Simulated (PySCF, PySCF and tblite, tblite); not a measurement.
**C₈H₈F₂: a path driven as rotation about a bond, and NMR exchange**

How fast is rotation about a bond in C₈H₈F₂ (`CC1=C[C@@]2(C(F)F)C=C[C@@H]12`), and when do the exchanging lines merge?

Programs: PySCF 2.14.0 with density-fitted response routines of our own, and tblite 0.8.0. All values are computed, except where a source is named. Atoms count from 0 throughout.

## (1) The starting structure

18 atoms, charge 0, multiplicity 1; geometry from: force field or distance geometry start.

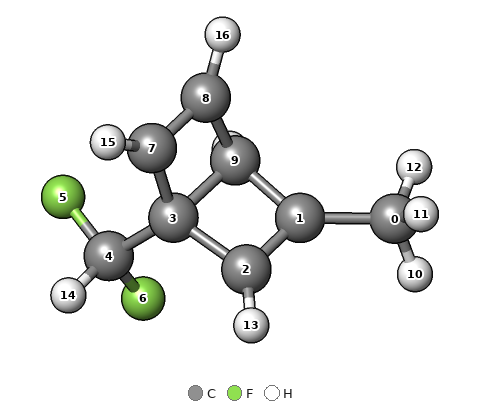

The starting geometry (carbon grey, fluorine green, hydrogen white), atoms numbered.

## (2) GFN2-xTB relaxation, start minimum

What the job is given:

```
{"job": {"xc": "GFN2-xTB", "basis": "xTB", "kind": "relax"}, "charge": 0, "multiplicity": 1}
C      2.709000     0.161800     0.005500
C      1.162600    -0.013300     0.132900
C      0.384000    -0.644900     1.046300
C     -0.910600    -0.256900     0.308600
C     -1.838300    -1.352500    -0.157100
F     -2.698500    -0.863200    -1.105200
F     -1.131700    -2.338400    -0.778900
C     -1.467600     1.117700     0.652300
C     -0.683900     1.735500    -0.253300
C     -0.012800     0.455900    -0.695300
H      3.195000    -0.810600    -0.027600
H      3.088200     0.729000     0.857000
H      2.931400     0.708200    -0.903500
H      0.573100    -1.210200     1.944900
H     -2.427200    -1.781500     0.649300
H     -2.233800     1.452300     1.360500
H     -0.566100     2.777000    -0.556400
H     -0.081600     0.140600    -1.745000
```

On the command line:

```console
$ OMP_NUM_THREADS=1 python ens_run.py task.json out
```

The driver reads the study from task.json and runs its stages one after another.

Log:

```text
step      E/eV     max force
  0    -831.67919    1.910
  1    -831.79440    0.611
  2    -831.82197    0.495
  3    -831.84102    0.384
  4    -831.85241    0.310
  5    -831.86229    0.266
  6    -831.87084    0.310
  7    -831.87877    0.313
  8    -831.88408    0.178
  9    -831.88685    0.119
 10    -831.88863    0.114
 11    -831.89087    0.152
 12    -831.89331    0.164
 13    -831.89552    0.111
 14    -831.89731    0.112
 15    -831.89893    0.087
 16    -831.90051    0.124
 17    -831.90179    0.113
 18    -831.90268    0.068
 19    -831.90339    0.056
 20    -831.90410    0.060
 21    -831.90476    0.054
 22    -831.90527    0.051
 23    -831.90564    0.046
 24    -831.90598    0.046
 25    -831.90632    0.049
 26    -831.90665    0.049
 27    -831.90697    0.049
 28    -831.90727    0.045
 29    -831.90758    0.046
 30    -831.90788    0.042
 31    -831.90813    0.041
 32    -831.90828    0.030
 33    -831.90836    0.019
 34    -831.90842    0.017
 35    -831.90848    0.020
 36    -831.90854    0.024
 37    -831.90861    0.021
 38    -831.90869    0.021
 39    -831.90876    0.019
 40    -831.90884    0.020
 41    -831.90891    0.023
 42    -831.90900    0.022
 43    -831.90910    0.022
 44    -831.90921    0.025
 45    -831.90930    0.024
 46    -831.90935    0.014
 47    -831.90938    0.011
 48    -831.90940    0.011
 49    -831.90941    0.012
 50    -831.90943    0.012
 51    -831.90944    0.012
 52    -831.90946    0.010
 53    -831.90948    0.012
 54    -831.90950    0.012
 55    -831.90952    0.011
 56    -831.90953    0.010
 57    -831.90955    0.011
 58    -831.90956    0.013
 59    -831.90958    0.010
 60    -831.90959    0.010
 61    -831.90961    0.010
 62    -831.90962    0.010
 63    -831.90963    0.007
 64    -831.90963    0.005
 65    -831.90963    0.005
 66    -831.90964    0.006
 67    -831.90964    0.008
 68    -831.90965    0.006
 69    -831.90965    0.007
 70    -831.90966    0.008
 71    -831.90967    0.010
 72    -831.90969    0.016
 73    -831.90971    0.017
 74    -831.90974    0.014
 75    -831.90976    0.014
 76    -831.90979    0.013
 77    -831.90981    0.012
 78    -831.90984    0.013
 79    -831.90987    0.016
 80    -831.90992    0.019
 81    -831.91001    0.025
 82    -831.91017    0.041
 83    -831.91048    0.072
 84    -831.91109    0.092
 85    -831.91193    0.166
 86    -831.85921    1.113
 87    -831.91374    0.109
 88    -831.91456    0.080
 89    -831.91587    0.059
 90    -831.91707    0.072
 91    -831.91820    0.133
 92    -831.91909    0.088
 93    -831.92111    0.079
 94    -831.92231    0.116
 95    -831.92347    0.106
 96    -831.92514    0.125
 97    -831.92728    0.118
 98    -831.92659    0.305
 99    -831.93035    0.074
100    -831.93186    0.055
101    -831.93142    0.317
102    -831.93440    0.046
103    -831.93528    0.047
104    -831.93432    0.292
105    -831.93680    0.043
106    -831.93731    0.039
107    -831.93800    0.129
108    -831.93843    0.061
109    -831.93883    0.033
110    -831.93949    0.033
111    -831.93993    0.046
112    -831.94013    0.030
113    -831.94027    0.040
114    -831.94040    0.022
115    -831.94054    0.023
116    -831.94065    0.021
117    -831.94075    0.019
118    -831.94082    0.016
119    -831.94088    0.014
120    -831.94094    0.014
121    -831.94102    0.019
122    -831.94110    0.018
123    -831.94117    0.017
124    -831.94122    0.020
125    -831.94126    0.014
126    -831.94130    0.015
127    -831.94134    0.012
128    -831.94135    0.009
129    -831.94137    0.008
130    -831.94139    0.007
131    -831.94139    0.005
132    -831.94140    0.005
133    -831.94140    0.005
134    -831.94141    0.006
135    -831.94141    0.005
136    -831.94142    0.005
137    -831.94142    0.005
138    -831.94143    0.005
139    -831.94143    0.005
140    -831.94143    0.005
141    -831.94144    0.004
142    -831.94144    0.004
143    -831.94144    0.005
144    -831.94145    0.006
145    -831.94145    0.004
146    -831.94145    0.004
147    -831.94145    0.003
```

Relaxing gained 0.262 eV and moved the atoms by 0.40 Å on average (rms).

## (3) Relaxed scan, rotation

What the job is given:

```
{"job": {"xc": "GFN2-xTB", "basis": "xTB", "coordinate": [["t", [2, 3, 4, 5], 0.1111111111111111], ["t", [2, 3, 4, 6], 0.1111111111111111], ["t", [2, 3, 4, 14], 0.1111111111111111], ["t", [7, 3, 4, 5], 0.1111111111111111], ["t", [7, 3, 4, 6], 0.1111111111111111], ["t", [7, 3, 4, 14], 0.1111111111111111], ["t", [9, 3, 4, 5], 0.1111111111111111], ["t", [9, 3, 4, 6], 0.1111111111111111], ["t", [9, 3, 4, 14], 0.1111111111111111]], "kind": "drive"}, "charge": 0, "multiplicity": 1}
C      2.634000     0.204568    -0.003872
C      1.183578    -0.053230     0.114902
C      0.387815    -0.745707     0.929584
C     -0.893592    -0.300222     0.250940
C     -1.878681    -1.344242    -0.201001
F     -2.781994    -0.829021    -1.074136
F     -1.259463    -2.356092    -0.861005
C     -1.407807     1.052698     0.704377
C     -0.610514     1.737731    -0.109626
C      0.035069     0.508824    -0.708078
H      3.181494    -0.321106     0.774350
H      2.829391     1.273667     0.078898
H      2.995767    -0.124739    -0.977557
H      0.534291    -1.370436     1.789131
H     -2.443022    -1.789582     0.635942
H     -2.133568     1.304275     1.453474
H     -0.419601     2.779972    -0.278178
H      0.038077     0.378960    -1.783007
```

Log:

```text
point  coordinate     E/eV
  0    -34.300     -831.93386
  1    -49.200     -831.91436
  2    -64.300     -831.89344
  3    -79.400     -831.88392
  4    -94.600     -831.89180
  5   -109.600     -831.91042
  6   -124.500     -831.92687
  7   -139.400     -831.93065
```

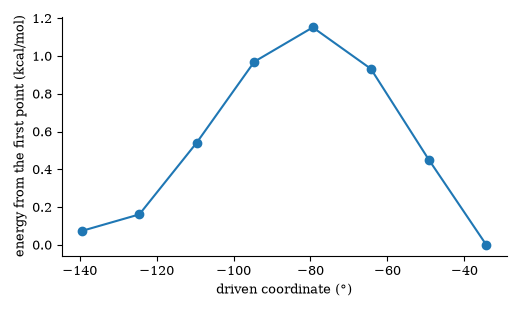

Energy along the scan.

## (4) Nudged elastic band, leg 1

Changed since step 3:

```diff
@@ -1,2 +1,2 @@
-{"job": {"xc": "GFN2-xTB", "basis": "xTB", "coordinate": [["t", [2, 3, 4, 5], 0.1111111111111111], ["t", [2, 3, 4, 6], 0.1111111111111111], ["t", [2, 3, 4, 14], 0.1111111111111111], ["t", [7, 3, 4, 5], 0.1111111111111111], ["t", [7, 3, 4, 6], 0.1111111111111111], ["t", [7, 3, 4, 14], 0.1111111111111111], ["t", [9, 3, 4, 5], 0.1111111111111111], ["t", [9, 3, 4, 6], 0.1111111111111111], ["t", [9, 3, 4, 14], 0.1111111111111111]], "kind": "drive"}, "charge": 0, "multiplicity": 1}
+{"job": {"xc": "GFN2-xTB", "basis": "xTB", "kind": "neb"}, "charge": 0, "multiplicity": 1}
 C      2.634000     0.204568    -0.003872
```

Log:

```text
image   E - E0 / eV
  0       0.0000
  1       0.0188
  2       0.0498
  3       0.0578
  4       0.0401
  5       0.0160
  6       0.0097
```

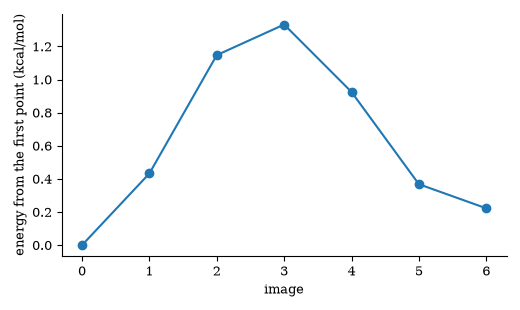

Energy along the band.

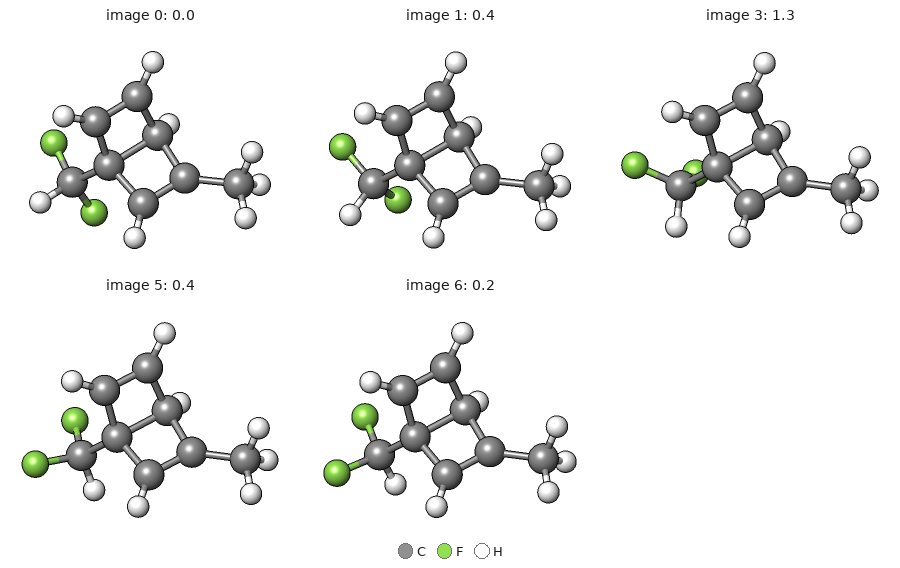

Images along the band, with energies in kcal/mol.

## (5) Saddle search, leg 1

What the job is given:

```
{"job": {"xc": "GFN2-xTB", "basis": "xTB", "kind": "saddle"}, "charge": 0, "multiplicity": 1}
C      2.647738     0.169673     0.071758
C      1.189174    -0.058559     0.141388
C      0.343328    -0.671478     0.968308
C     -0.898517    -0.282642     0.186062
C     -1.857327    -1.369585    -0.249384
F     -3.145214    -1.044364     0.026932
F     -1.808043    -1.571477    -1.592865
C     -1.426576     1.107333     0.496883
C     -0.572259     1.724060    -0.313302
C      0.092063     0.447889    -0.779180
H      3.157202    -0.351107     0.878502
H      2.858235     1.236149     0.144809
H      3.041157    -0.177908    -0.883134
H      0.443773    -1.220798     1.885271
H     -1.652901    -2.340903     0.229726
H     -2.199752     1.414025     1.173166
H     -0.360060     2.749872    -0.544640
H      0.147980     0.239821    -1.840300
```

Log:

```text
step      E/eV     max force
  0    -831.88366   0.0478
  1    -831.88498   0.0511
  2    -831.88504   0.0286
  3    -831.88511   0.0079
  4    -831.88511   0.0112
  5    -831.88512   0.0033
lowest wavenumbers (cm-1): -41.5 103.8 115.8 165.4 217.0 271.1
```

Point group C1; 1 imaginary mode, 42i cm⁻¹, carried by F6, F5. Steps downhill from it reached both ends.

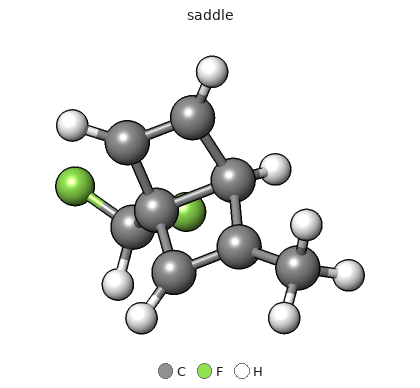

The saddle point.

## (6) Shieldings, start: PBE0/pcSseg-1

What the job is given:

```
{"job": {"kind": "nmr", "xc": "PBE0", "basis": "pcSseg-1", "pop": false}, "charge": 0, "multiplicity": 1}
C      2.634000     0.204568    -0.003872
C      1.183578    -0.053230     0.114902
C      0.387815    -0.745707     0.929584
C     -0.893592    -0.300222     0.250940
C     -1.878681    -1.344242    -0.201001
F     -2.781994    -0.829021    -1.074136
F     -1.259463    -2.356092    -0.861005
C     -1.407807     1.052698     0.704377
C     -0.610514     1.737731    -0.109626
C      0.035069     0.508824    -0.708078
H      3.181494    -0.321106     0.774350
H      2.829391     1.273667     0.078898
H      2.995767    -0.124739    -0.977557
H      0.534291    -1.370436     1.789131
H     -2.443022    -1.789582     0.635942
H     -2.133568     1.304275     1.453474
H     -0.419601     2.779972    -0.278178
H      0.038077     0.378960    -1.783007
```

Log:

```text
coarse grid: 15824 points
cycle   1  E = -508.4509416228  dE =  1.805e+00  |g| = 7.379e-01  |ddm| = 4.036e+00
cycle   2  E = -508.3784499524  dE =  7.249e-02  |g| = 1.025e+00  |ddm| = 1.301e+00
cycle   3  E = -508.5517944660  dE = -1.733e-01  |g| = 9.313e-02  |ddm| = 7.454e-01
cycle   4  E = -508.5528597802  dE = -1.065e-03  |g| = 6.154e-02  |ddm| = 1.539e-01
cycle   5  E = -508.5537044720  dE = -8.447e-04  |g| = 1.976e-02  |ddm| = 7.612e-02
cycle   6  E = -508.5537977589  dE = -9.329e-05  |g| = 3.916e-03  |ddm| = 2.045e-02
cycle   7  E = -508.5538010986  dE = -3.340e-06  |g| = 9.138e-04  |ddm| = 5.072e-03
final grid: 155848 points
cycle   8  E = -508.6294470856  dE = -5.372e-05  |g| = 9.134e-03  |ddm| = 4.605e-02
cycle   9  E = -508.6294376723  dE =  9.413e-06  |g| = 1.174e-02  |ddm| = 2.419e-02
cycle  10  E = -508.6294670635  dE = -2.939e-05  |g| = 1.158e-03  |ddm| = 1.290e-02
cycle  11  E = -508.6294673087  dE = -2.453e-07  |g| = 2.576e-04  |ddm| = 1.082e-03
cycle  12  E = -508.6294673178  dE = -9.019e-09  |g| = 1.441e-04  |ddm| = 3.384e-04
cycle  13  E = -508.6294673225  dE = -4.708e-09  |g| = 4.055e-05  |ddm| = 1.661e-04
cycle  14  E = -508.6294673228  dE = -3.727e-10  |g| = 1.162e-05  |ddm| = 4.943e-05
converged SCF energy = -508.6294673228

GIAO shielding tensors (ppm)
atom      isotropic    diamagn.    paramagn.     s11        s22        s33       span
  0 C      167.440     245.019     -77.579    151.453    164.172    186.693     35.240
  1 C       20.489     261.628    -241.140    -96.629      3.142    154.953    251.582
  2 C       46.969     248.740    -201.771    -57.576     48.221    150.262    207.839
  3 C      126.468     256.808    -130.339     99.607    132.193    147.604     47.997
  4 C       65.320     234.294    -168.973     47.039     66.698     82.225     35.187
  5 F      314.716     472.101    -157.385    211.395    338.711    394.042    182.648
  6 F      314.668     474.311    -159.643    211.103    338.866    394.035    182.931
  7 C       35.532     251.394    -215.862    -79.747     31.140    155.204    234.950
  8 C       33.589     254.087    -220.498    -84.436     22.228    162.976    247.413
  9 C      133.157     247.131    -113.974    106.791    142.576    150.105     43.313
 10 H       29.549      27.630       1.919     25.372     28.066     35.209      9.837
 11 H       29.945      28.077       1.868     26.136     28.379     35.320      9.183
 12 H       29.704      27.828       1.876     25.606     27.951     35.555      9.949
 13 H       25.346      33.778      -8.432     24.459     24.890     26.691      2.232
 14 H       25.034      27.075      -2.041     22.700     23.912     28.490      5.789
 15 H       24.904      31.976      -7.072     24.031     24.728     25.952      1.920
 16 H       24.665      31.879      -7.213     23.164     25.164     25.668      2.504
 17 H       27.777      32.034      -4.258     25.818     27.834     29.678      3.860
```

Run time: 29 s. Hardware: 1 thread of Arm Neoverse V2, shared host; peak memory 0.96 GiB.

This run: HOMO -6.99 eV, LUMO -0.49 eV; dipole 2.47 D.

## (7) Shieldings, saddle of leg 1: PBE0/pcSseg-1

What the job is given:

```
{"job": {"kind": "nmr", "xc": "PBE0", "basis": "pcSseg-1", "pop": false}, "charge": 0, "multiplicity": 1}
C      2.648293     0.187831     0.074922
C      1.192825    -0.063123     0.132392
C      0.351004    -0.694349     0.950434
C     -0.893664    -0.293551     0.182143
C     -1.871089    -1.364646    -0.250334
F     -3.155565    -1.002214    -0.006142
F     -1.801388    -1.593843    -1.588318
C     -1.409993     1.097577     0.511597
C     -0.567973     1.716303    -0.308890
C      0.091238     0.442144    -0.784746
H      3.153860    -0.294833     0.907544
H      2.841327     1.259902     0.111849
H      3.059677    -0.190965    -0.860351
H      0.450939    -1.251609     1.862002
H     -1.701534    -2.329976     0.253836
H     -2.174990     1.401041     1.199066
H     -0.355721     2.741941    -0.541323
H      0.142753     0.232371    -1.845683
```

Log:

```text
coarse grid: 15824 points
cycle   1  E = -508.4470776126  dE =  1.798e+00  |g| = 7.361e-01  |ddm| = 4.006e+00
cycle   2  E = -508.3762513349  dE =  7.083e-02  |g| = 1.020e+00  |ddm| = 1.265e+00
cycle   3  E = -508.5475123588  dE = -1.713e-01  |g| = 8.728e-02  |ddm| = 7.195e-01
cycle   4  E = -508.5484707212  dE = -9.584e-04  |g| = 5.653e-02  |ddm| = 1.460e-01
cycle   5  E = -508.5491587041  dE = -6.880e-04  |g| = 1.989e-02  |ddm| = 7.332e-02
cycle   6  E = -508.5492534972  dE = -9.479e-05  |g| = 4.131e-03  |ddm| = 2.112e-02
cycle   7  E = -508.5492572861  dE = -3.789e-06  |g| = 9.677e-04  |ddm| = 5.246e-03
final grid: 155848 points
cycle   8  E = -508.6251835776  dE = -5.554e-05  |g| = 9.433e-03  |ddm| = 5.063e-02
cycle   9  E = -508.6251732954  dE =  1.028e-05  |g| = 1.222e-02  |ddm| = 2.529e-02
cycle  10  E = -508.6252046781  dE = -3.138e-05  |g| = 1.181e-03  |ddm| = 1.339e-02
cycle  11  E = -508.6252049335  dE = -2.554e-07  |g| = 2.662e-04  |ddm| = 1.098e-03
cycle  12  E = -508.6252049434  dE = -9.820e-09  |g| = 1.415e-04  |ddm| = 3.486e-04
cycle  13  E = -508.6252049478  dE = -4.458e-09  |g| = 4.317e-05  |ddm| = 1.663e-04
cycle  14  E = -508.6252049482  dE = -4.309e-10  |g| = 1.120e-05  |ddm| = 5.155e-05
converged SCF energy = -508.6252049482

GIAO shielding tensors (ppm)
atom      isotropic    diamagn.    paramagn.     s11        s22        s33       span
  0 C      167.437     245.166     -77.729    151.644    164.076    186.590     34.946
  1 C       18.011     261.720    -243.708    -98.530      0.918    151.645    250.175
  2 C       45.870     248.954    -203.084    -56.839     46.123    148.326    205.166
  3 C      126.079     255.555    -129.476    104.316    123.570    150.351     46.034
  4 C       64.673     235.215    -170.542     46.673     64.930     82.414     35.741
  5 F      298.125     470.206    -172.081    204.137    329.644    360.595    156.458
  6 F      299.383     473.619    -174.236    194.746    335.769    367.634    172.888
  7 C       33.653     250.426    -216.773    -84.664     28.257    157.367    242.031
  8 C       34.478     254.199    -219.721    -82.519     24.064    161.887    244.406
  9 C      131.754     247.678    -115.924    108.012    138.238    149.012     41.000
 10 H       29.563      27.675       1.888     25.405     28.092     35.193      9.787
 11 H       29.946      28.073       1.873     26.218     28.373     35.248      9.030
 12 H       29.735      27.815       1.920     25.638     28.007     35.559      9.921
 13 H       25.245      33.929      -8.684     24.099     24.935     26.701      2.602
 14 H       25.102      27.719      -2.617     22.915     24.245     28.145      5.230
 15 H       24.677      32.141      -7.465     23.280     24.323     26.427      3.147
 16 H       24.652      31.953      -7.301     23.189     25.231     25.536      2.348
 17 H       27.791      32.011      -4.219     25.592     28.031     29.750      4.158
```

It took 29 s on 1 thread of Arm Neoverse V2, shared host; peak memory 0.97 GiB.

This run: HOMO -7.04 eV, LUMO -0.53 eV; dipole 2.73 D.

## (8) Shieldings, end: PBE0/pcSseg-1

What the job is given:

```
{"job": {"kind": "nmr", "xc": "PBE0", "basis": "pcSseg-1", "pop": false}, "charge": 0, "multiplicity": 1}
C      2.642610     0.149170     0.218324
C      1.181088    -0.073531     0.224674
C      0.292649    -0.640679     1.040873
C     -0.906072    -0.266734     0.189265
C     -1.856691    -1.349305    -0.244826
F     -2.725217    -1.669869     0.748929
F     -2.620216    -0.946462    -1.292898
C     -1.421719     1.142985     0.414517
C     -0.534434     1.701024    -0.402475
C      0.131761     0.393935    -0.770902
H      3.102800    -0.302904     1.093245
H      2.853318     1.218595     0.215556
H      3.087434    -0.278116    -0.680049
H      0.337142    -1.138832     1.989560
H     -1.340130    -2.275297    -0.546394
H     -2.208835     1.497000     1.050793
H     -0.300166     2.707508    -0.690459
H      0.231991     0.128640    -1.816506
```

Log:

```text
coarse grid: 15824 points
cycle   1  E = -508.4550858081  dE =  1.798e+00  |g| = 7.324e-01  |ddm| = 4.013e+00
cycle   2  E = -508.3875237341  dE =  6.756e-02  |g| = 1.008e+00  |ddm| = 1.227e+00
cycle   3  E = -508.5544910712  dE = -1.670e-01  |g| = 7.839e-02  |ddm| = 6.966e-01
cycle   4  E = -508.5553215920  dE = -8.305e-04  |g| = 4.750e-02  |ddm| = 1.296e-01
cycle   5  E = -508.5557782385  dE = -4.566e-04  |g| = 1.851e-02  |ddm| = 6.555e-02
cycle   6  E = -508.5558587024  dE = -8.046e-05  |g| = 4.666e-03  |ddm| = 2.072e-02
cycle   7  E = -508.5558637530  dE = -5.051e-06  |g| = 1.003e-03  |ddm| = 5.645e-03
final grid: 155848 points
cycle   8  E = -508.6309594888  dE = -5.156e-05  |g| = 8.988e-03  |ddm| = 4.962e-02
cycle   9  E = -508.6309502366  dE =  9.252e-06  |g| = 1.159e-02  |ddm| = 2.432e-02
cycle  10  E = -508.6309789189  dE = -2.868e-05  |g| = 1.199e-03  |ddm| = 1.286e-02
cycle  11  E = -508.6309791791  dE = -2.602e-07  |g| = 2.607e-04  |ddm| = 1.133e-03
cycle  12  E = -508.6309791872  dE = -8.063e-09  |g| = 1.634e-04  |ddm| = 3.726e-04
cycle  13  E = -508.6309791934  dE = -6.219e-09  |g| = 3.954e-05  |ddm| = 1.846e-04
cycle  14  E = -508.6309791938  dE = -3.545e-10  |g| = 1.036e-05  |ddm| = 4.762e-05
converged SCF energy = -508.6309791938

GIAO shielding tensors (ppm)
atom      isotropic    diamagn.    paramagn.     s11        s22        s33       span
  0 C      167.337     245.094     -77.757    151.488    163.840    186.682     35.194
  1 C       19.388     262.012    -242.624    -97.486      2.469    153.183    250.669
  2 C       45.958     248.258    -202.300    -58.545     46.455    149.964    208.509
  3 C      126.902     254.776    -127.875    103.672    129.940    147.094     43.422
  4 C       64.766     238.901    -174.135     43.868     69.369     81.060     37.192
  5 F      315.719     470.789    -155.070    208.812    340.553    397.791    188.980
  6 F      307.701     471.795    -164.095    204.896    338.043    380.163    175.267
  7 C       35.310     250.159    -214.849    -81.942     30.519    157.353    239.295
  8 C       34.420     253.989    -219.569    -83.255     23.980    162.536    245.791
  9 C      132.092     248.085    -115.993    107.391    139.436    149.449     42.058
 10 H       29.537      27.617       1.920     25.369     28.072     35.170      9.801
 11 H       29.921      28.020       1.901     26.116     28.372     35.275      9.159
 12 H       29.768      27.882       1.885     25.720     27.965     35.618      9.898
 13 H       25.217      33.784      -8.567     23.900     24.873     26.879      2.979
 14 H       25.416      28.607      -3.191     23.800     24.479     27.968      4.168
 15 H       24.676      31.839      -7.163     23.602     24.293     26.133      2.531
 16 H       24.670      31.804      -7.134     23.063     25.244     25.703      2.641
 17 H       28.108      32.216      -4.107     26.019     28.051     30.255      4.237
```

Wall time 29 s (1 thread of Arm Neoverse V2, shared host); peak memory 0.98 GiB.

This run: HOMO -7.07 eV, LUMO -0.51 eV; dipole 2.98 D.

[end of part 1 of 2]
